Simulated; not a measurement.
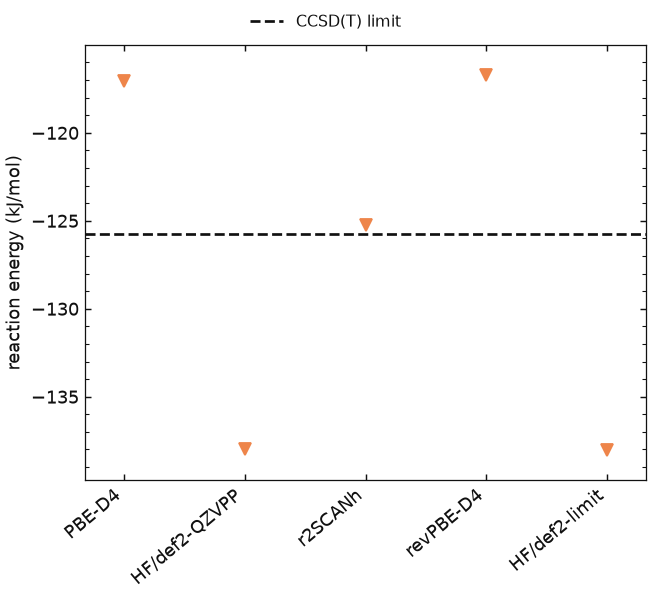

Electronic reaction energy of CH₃FZn (F[CH2][ZnH]) + CH₄S (CS) → CH₄SZn (C[S][ZnH]) + CH₃F (CF) (SMILES in brackets) at several levels (functionals in def2-TZVPP unless a basis is named), isolated molecules at PBE0-D4 triple-zeta geometries, minima by their frequencies, no zero-point or thermal terms. The line is frozen-core CCSD(T) at the basis limit (MP2 extrapolated from triple and quadruple zeta, plus CCSD(T) less MP2 in a smaller set). Choice of cores on heavy atoms: Zn/Cu 3s3p. No dispersion term is added to r2SCANh. The limit lies 5.0 kJ/mol from CCSD(T)/def2-TZVPP, so the line itself is uncertain by a part of that.

> What do zero-point energy and temperature add?

Zero-point change 8.8 kJ/mol; at 298.15 K and 1 bar the CCSD(T) limit plus thermal terms gives an enthalpy of reaction of −116.2 and a free energy of −114.9 kJ/mol (harmonic PBE0-D4 modes, ideal gas).

> Which level comes closest to the line (CCSD(T) limit), and which misses most?

Closest r2SCANh (−125.3 kJ/mol), against −125.7 kJ/mol; farthest HF/def2-limit (−138.1 kJ/mol).

Caveats: no scalar relativity up to krypton.
